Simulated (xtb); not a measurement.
# Run report: Si$_{2}$H$_{4}$OF$_{2}$, calculation of the molecule and its ions (part 1 of 2)

Si$_{2}$H$_{4}$OF$_{2}$, computed with GFN1-xTB (xtb 6.7.1).

The geometry was optimised with GFN1-xTB.

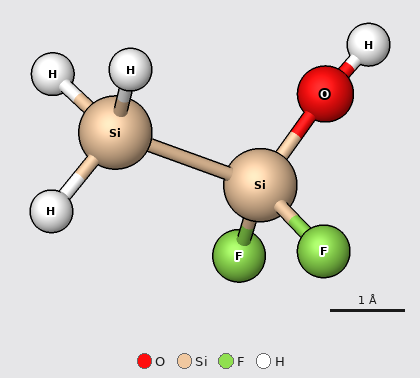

Figure 1. The structure as given in the input (ball-and-stick view, seen at a tilt).

## Input (input.xyz)
```
9

O      0.491721     1.839093     0.432018
Si     0.898526     0.328270     0.081900
F      1.841528     0.323272    -1.208691
F      1.828472    -0.249446     1.246499
Si    -0.983359    -0.997268    -0.238726
H      0.342586     2.749427     0.644568
H     -0.701753    -2.396754    -0.559381
H     -1.850845    -0.538449    -1.325521
H     -1.866865    -1.058143     0.927355
```

Command:
```bash
xtb input.xyz --acc 10 --gfn 1 --vipea --parallel 1 | tee run.log
```

## Output
```
* xtb version 6.7.1
   ID    Z sym.   atoms
    1    8 O      1
    2   14 Si     2, 5
    3    9 F      3, 4
    4    1 H      6-9

           -------------------------------------------------
          |                Calculation Setup                |
           -------------------------------------------------

          program call               : xtb input.xyz --acc 10 --gfn 1 --vipea --parallel 1
          coordinate file            : input.xyz
          omp threads                :                     1

           -------------------------------------------------
          |                 G F N 1 - x T B                 |
           -------------------------------------------------

      * Hamiltonian:
        H0-scaling (s, p, d)           1.850000    2.250000    2.000000
        zeta-weighting                 0.000000
      * Dispersion:
        s8                             2.400000
        a1                             0.630000
        a2                             5.000000
        s9                             0.000000
      * Repulsion:
        kExp                           1.500000
        rExp                           1.000000
      * Coulomb:
        alpha                          2.000000
        third order                    atomic
        anisotropic                    false
      * Halogen bond correction:
        rad-scale                      1.300000
        damping                        0.440000

          ...................................................
          :                      SETUP                      :
          :.................................................:
          :  # basis functions                  40          :
          :  # atomic orbitals                  38          :
          :  # shells                           20          :
          :  # electrons                        32          :
          :  # halogen bonds                     0          :
          :  max. iterations                   250          :
          :  Hamiltonian                  GFN1-xTB          :
          :  restarted?                      false          :
          :  GBSA solvation                  false          :
          :  PC potential                    false          :
          :  electronic temp.          300.0000000     K    :
          :  accuracy                   10.0000000          :
          :  -> integral cutoff          0.2000000E+02      :
          :  -> integral neglect         0.1000000E-06      :
          :  -> SCF convergence          0.1000000E-04 Eh   :
          :  -> wf. convergence          0.2000000E-03 e    :
          :  Broyden damping             0.4000000          :
          :  net charge                          0          :
          :  unpaired electrons                  0          :
          ...................................................

 iter      E             dE          RMSdq      gap      omega  full diag
   1    -21.1645222 -0.211645E+02  0.691E+00    5.59       0.0  T
   2    -21.1768186 -0.122964E-01  0.398E+00    5.48       1.0  T
   3    -21.1744454  0.237324E-02  0.658E-01    5.44       1.0  T
   4    -21.1783509 -0.390558E-02  0.293E-01    5.45       1.0  T
   5    -21.1792666 -0.915664E-03  0.754E-02    5.49       1.0  T
   6    -21.1792904 -0.237700E-04  0.318E-02    5.47       1.0  T
   7    -21.1792916 -0.123707E-05  0.120E-02    5.47       2.8  T
   8    -21.1792924 -0.805978E-06  0.186E-03    5.47      17.9  T
   9    -21.1792924 -0.129436E-07  0.553E-05    5.47     603.0  T

   *** convergence criteria satisfied after 9 iterations ***

         #    Occupation            Energy/Eh            Energy/eV
      -------------------------------------------------------------
         1        2.0000           -0.8216178             -22.3574
       ...           ...                  ...                  ...
        10        2.0000           -0.5293520             -14.4044
        11        2.0000           -0.5229295             -14.2296
        12        2.0000           -0.5136762             -13.9778
        13        2.0000           -0.5091981             -13.8560
        14        2.0000           -0.4711742             -12.8213
        15        2.0000           -0.4707944             -12.8110
        16        2.0000           -0.4334575             -11.7950 (HOMO)
        17                         -0.2323439              -6.3224 (LUMO)
        18                         -0.2263809              -6.1601
        19                         -0.1809098              -4.9228
        20                         -0.1550735              -4.2198
        21                         -0.1546101              -4.2072
       ...                                ...                  ...
        38                          1.5721684              42.7809
      -------------------------------------------------------------
                  HL-Gap            0.2011136 Eh            5.4726 eV
             Fermi-level           -0.3329007 Eh           -9.0587 eV

 SCC (total)                   0 d,  0 h,  0 min,  0.019 sec
 SCC setup                      ...        0 min,  0.000 sec (  0.813%)
 Dispersion                     ...        0 min,  0.000 sec (  0.289%)
 classical contributions        ...        0 min,  0.000 sec (  0.133%)
 integral evaluation            ...        0 min,  0.005 sec ( 24.333%)
 iterations                     ...        0 min,  0.005 sec ( 29.018%)
 molecular gradient             ...        0 min,  0.008 sec ( 43.658%)
 printout                       ...        0 min,  0.000 sec (  1.625%)

         :::::::::::::::::::::::::::::::::::::::::::::::::::::
         ::                     SUMMARY                     ::
         :::::::::::::::::::::::::::::::::::::::::::::::::::::
         :: total energy             -21.080431349312 Eh    ::
         :: gradient norm              0.000146155799 Eh/a0 ::
         :: HOMO-LUMO gap              5.472579426521 eV    ::
         ::.................................................::
         :: SCC energy               -21.179292434775 Eh    ::
         :: -> electrostatic           0.064967446727 Eh    ::
         :: repulsion energy           0.101509546820 Eh    ::
         :: dispersion energy         -0.002648461358 Eh    ::
         :: halogen bond corr.         0.000000000000 Eh    ::
         :: add. restraining           0.000000000000 Eh    ::
         :: total charge               0.000000000000 e     ::
         :::::::::::::::::::::::::::::::::::::::::::::::::::::

           -------------------------------------------------
          |        vertical delta SCC IP calculation        |
           -------------------------------------------------

 iter      E             dE          RMSdq      gap      omega  full diag
   1    -20.6286417 -0.206286E+02  0.139E+00    5.47       0.0  T
   2    -20.6396004 -0.109587E-01  0.121E+00    5.27       1.0  T
   3    -20.6454066 -0.580619E-02  0.826E-01    5.23       1.0  T
   4    -20.6464651 -0.105848E-02  0.355E-01    5.16       1.0  T
   5    -20.6467313 -0.266232E-03  0.826E-02    5.18       1.0  T
   6    -20.6467804 -0.490591E-04  0.315E-02    5.16       1.1  T
   7    -20.6467956 -0.152510E-04  0.505E-03    5.18       6.6  T
   8    -20.6467958 -0.181741E-06  0.134E-03    5.18      24.9  T
   9    -20.6467958 -0.884040E-09  0.361E-04    5.18      92.2  T
     SCC iter.                  ...        0 min,  0.005 sec
     gradient                   ...        0 min,  0.009 sec
------------------------------------------------------------------------
empirical IP shift (eV):    4.8455
delta SCC IP (eV):    9.6445
------------------------------------------------------------------------
           -------------------------------------------------
          |        vertical delta SCC EA calculation        |
           -------------------------------------------------

 iter      E             dE          RMSdq      gap      omega  full diag
   1    -21.2292610 -0.212293E+02  0.269E+00    0.19       0.0  T
   2    -21.2878338 -0.585727E-01  0.207E+00    0.12       1.0  T
   3    -21.2983490 -0.105152E-01  0.149E+00    0.12       1.0  T
   4    -21.3008811 -0.253217E-02  0.108E+00    0.09       1.0  T
   5    -21.3044676 -0.358648E-02  0.657E-01    0.11       1.0  T
   6    -21.3053364 -0.868800E-03  0.353E-01    0.12       1.0  T
   7    -21.3069647 -0.162826E-02  0.318E-01    0.12       1.0  T
   8    -21.3114328 -0.446811E-02  0.501E-01    0.12       1.0  T
   9    -21.3035511  0.788169E-02  0.880E-01    0.11       1.0  T
  10    -21.3060893 -0.253819E-02  0.292E-01    0.12       1.0  T
  11    -21.3506012 -0.445119E-01  0.126E+00    0.12       1.0  T
  12    -21.4519735 -0.101372E+00  0.212E+00    0.10       1.0  T
  13    -21.4477649  0.420853E-02  0.210E+00    0.10       1.0  T
  14    -21.3812186  0.665464E-01  0.159E+00    0.11       1.0  T
  15    -21.3322855  0.489331E-01  0.991E-01    0.12       1.0  T
  16    -21.3107432  0.215423E-01  0.465E-01    0.12       1.0  T
  17    -21.3066074  0.413576E-02  0.292E-01    0.12       1.0  T
  18    -21.3049943  0.161315E-02  0.340E-01    0.11       1.0  T
  19    -21.2935221  0.114722E-01  0.377E+00    0.12       1.0  T
  20    -21.3094393 -0.159172E-01  0.550E+00    0.11       1.0  T
  21    -60.5759220 -0.392665E+02  0.311E+01    0.17       1.0  T
  22   -138.9657553 -0.783898E+02  0.429E+01    0.00       1.0  T
  23    -30.9092904  0.108056E+03  0.198E+01    0.07       1.0  T
  24   -229.6483153 -0.198739E+03  0.791E+01    0.80       1.0  T
  25    -21.2537212  0.208395E+03  0.170E+00    0.00       1.0  T
  26   -248.9740034 -0.227720E+03  0.628E+01    0.13       1.0  T
  27   -225.6724274  0.233016E+02  0.140E+02    2.98       1.0  T
  28   -217.6121109  0.806032E+01  0.111E+02    0.62       1.0  T
  29   -231.6673880 -0.140553E+02  0.763E+01    0.66       1.0  T
  30   -100.7250345  0.130942E+03  0.395E+01    0.09       1.0  T
  31   -241.0750250 -0.140350E+03  0.577E+01    0.33       1.0  T
  32   -223.8658144  0.172092E+02  0.688E+01    0.86       1.0  T
  33    -87.1444209  0.136721E+03  0.276E+01    0.13       1.0  T
  34   -212.5184979 -0.125374E+03  0.125E+02    0.50       1.0  T
  35   -212.7501162 -0.231618E+00  0.115E+02    0.59       1.0  T
  36   -246.0644307 -0.333143E+02  0.426E+01    0.14       1.0  T
  37   -234.8425026  0.112219E+02  0.772E+01    1.72       1.0  T
  38   -227.4498259  0.739268E+01  0.103E+02    3.60       1.0  T
  39   -225.8809542  0.156887E+01  0.127E+02    4.75       1.0  T
  40   -226.2141452 -0.333191E+00  0.148E+02    6.78       1.0  T
  41   -209.7391208  0.164750E+02  0.857E+01    0.71       1.0  T
  42   -226.7616918 -0.170226E+02  0.149E+02    6.00       1.0  T
  43   -218.0312466  0.873045E+01  0.552E+01    1.00       1.0  T
  44   -245.0196473 -0.269884E+02  0.375E+01    0.09       1.0  T
  45   -228.8193604  0.162003E+02  0.728E+01    0.10       1.0  T
  46   -246.8937990 -0.180744E+02  0.382E+01    0.01       1.0  T
  47   -242.0651739  0.482863E+01  0.739E+01    0.08       1.0  T
  48    -20.0717101  0.221993E+03  0.102E+01    3.65       1.0  T
  49   -250.7653423 -0.230694E+03  0.384E+01    0.21       1.0  T
  50   -246.1157490  0.464959E+01  0.636E+01    0.04       1.0  T
  51   -232.4663772  0.136494E+02  0.542E+01    0.03       1.0  T
  52   -136.6030729  0.958633E+02  0.436E+01    0.08       1.0  T
  53   -203.6655256 -0.670625E+02  0.398E+01    0.03       1.0  T
  54    -21.5454124  0.182120E+03  0.112E+01    0.05       1.0  T
  55   -250.2505154 -0.228705E+03  0.388E+01    0.05       1.0  T
  56   -229.9775171  0.202730E+02  0.402E+01    0.15       1.0  T
  57   -245.3846840 -0.154072E+02  0.394E+01    0.05       1.0  T
  58   -245.2370870  0.147597E+00  0.394E+01    0.07       1.0  T
  59   -247.1642005 -0.192711E+01  0.391E+01    0.03       1.0  T
  60   -247.7722075 -0.608007E+00  0.391E+01    0.06       1.0  T
  61   -247.5880734  0.184134E+00  0.391E+01    0.09       1.0  T
  62   -246.6144931  0.973580E+00  0.394E+01    0.10       1.0  T
  63   -245.4560548  0.115844E+01  0.396E+01    0.10       1.0  T
  64   -243.8216092  0.163445E+01  0.399E+01    0.10       1.0  T
  65   -240.6426552  0.317895E+01  0.402E+01    0.10       1.0  T
  66   -232.4876671  0.815499E+01  0.405E+01    0.10       1.0  T
  67   -206.7562918  0.257314E+02  0.400E+01    0.09       1.0  T
  68   -180.5064948  0.262498E+02  0.389E+01    0.08       1.0  T
  69   -211.8442081 -0.313377E+02  0.399E+01    0.12       1.0  T
  70   -216.9614994 -0.511729E+01  0.400E+01    0.13       1.0  T
  71   -220.8816037 -0.392010E+01  0.399E+01    0.15       1.0  T
  72   -220.5557406  0.325863E+00  0.399E+01    0.15       1.0  T
  73   -223.3567879 -0.280105E+01  0.400E+01    0.16       1.0  T
  74   -223.0862405  0.270547E+00  0.400E+01    0.16       1.0  T
  75   -215.2693878  0.781685E+01  0.398E+01    0.15       1.0  T
  76   -214.8545193  0.414869E+00  0.400E+01    0.17       1.0  T
  77   -221.5024701 -0.664795E+01  0.403E+01    0.19       1.0  T
  78   -229.1051093 -0.760264E+01  0.406E+01    0.23       1.0  T
  79   -231.7378190 -0.263271E+01  0.409E+01    0.27       1.0  T
  80   -230.8775769  0.860242E+00  0.410E+01    0.29       1.0  T
  81   -229.1681441  0.170943E+01  0.410E+01    0.29       1.0  T
  82   -226.9122688  0.225588E+01  0.411E+01    0.29       1.0  T
  83   -222.5731078  0.433916E+01  0.411E+01    0.29       1.0  T
  84   -218.5944405  0.397867E+01  0.414E+01    0.32       1.0  T
  85   -221.2413887 -0.264695E+01  0.417E+01    0.35       1.0  T
  86   -222.7775300 -0.153614E+01  0.417E+01    0.36       1.0  T
  87   -218.3986662  0.437886E+01  0.417E+01    0.35       1.0  T
  88   -214.9351884  0.346348E+01  0.422E+01    0.39       1.0  T
  89   -218.4750753 -0.353989E+01  0.423E+01    0.41       1.0  T
  90   -204.7811508  0.136939E+02  0.423E+01    0.38       1.0  T
  91   -144.9350140  0.598461E+02  0.414E+01    0.29       1.0  T
  92    -83.5270611  0.614080E+02  0.372E+01    0.08       1.0  T
  93    -92.4323446 -0.890528E+01  0.373E+01    0.05       1.0  T
  94   -118.5185671 -0.260862E+02  0.410E+01    0.17       1.0  T
  95    -21.0229075  0.974957E+02  0.142E+01    0.12       1.0  T
```

The xtb run behind this (9 atoms in its input) needed 0.52 s on one thread of Intel Xeon at 2.5 GHz (Skylake/Cascade Lake). The host was shared with other jobs, which can slow a run.
